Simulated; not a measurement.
**C4H10Zn (diethylzinc (DEZ)): the electronic atomisation energy, rung by rung**

C4H10Zn: 15 atoms, total charge 0, spin state singlet. As SMILES, `CC[Zn]CC`. The shape is that of a PBE0-D4/def2-TZVP optimisation.

Each level gives the electronic atomisation energy (eV). The values are calculated. Electronic energies at fixed atoms, without zero-point motion or spin-orbit coupling.

```csv
level,kind,program,value (eV),less CCSD(T)/6-31G*
HF/6-31G* (spherical functions),Hartree–Fock,unnamed code,42.62,-9.12
SVWN5/6-31G* (spherical functions),LDA,unnamed code,64.70,+12.96
BLYP/6-31G* (spherical functions),GGA,unnamed code,56.29,+4.55
PBE/6-31G* (spherical functions),GGA,unnamed code,57.96,+6.22
r2SCAN/6-31G* (spherical functions),meta-GGA,unnamed code,57.19,+5.45
B3LYP/6-31G* (spherical functions),global hybrid,unnamed code,56.58,+4.84
MP2/6-31G* (spherical functions),perturbation theory,unnamed code,52.27,+0.53
CCSD(T)/6-31G* (spherical functions),coupled cluster or CI,unnamed code,51.74,0.00
```

CCSD(T)/6-31G* (spherical functions) is the highest level here, not the true value. The values span 42.62 to 64.70 eV.

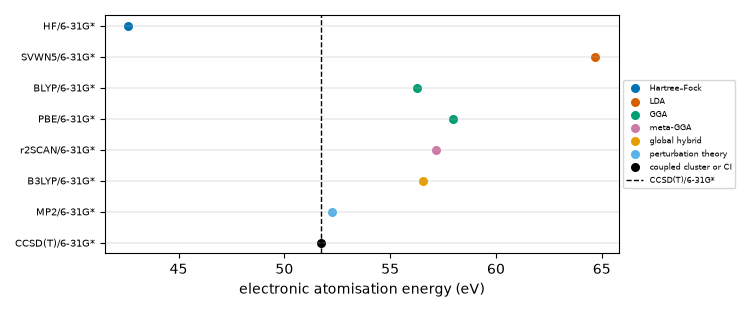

The values of the table, level by level.

Run times: 30 timed runs behind this needed 0.04 s to 2.2 min of wall time each (median 0.6 s), on one thread of Arm Neoverse V1. Launch command of the longest: `dft run input.yaml --threads 1 --pin off --max-ram 3480MiB --events-out events.jsonl --progress --plain --runs-dir runs`. The hosts were shared with other jobs. The program was a development build.
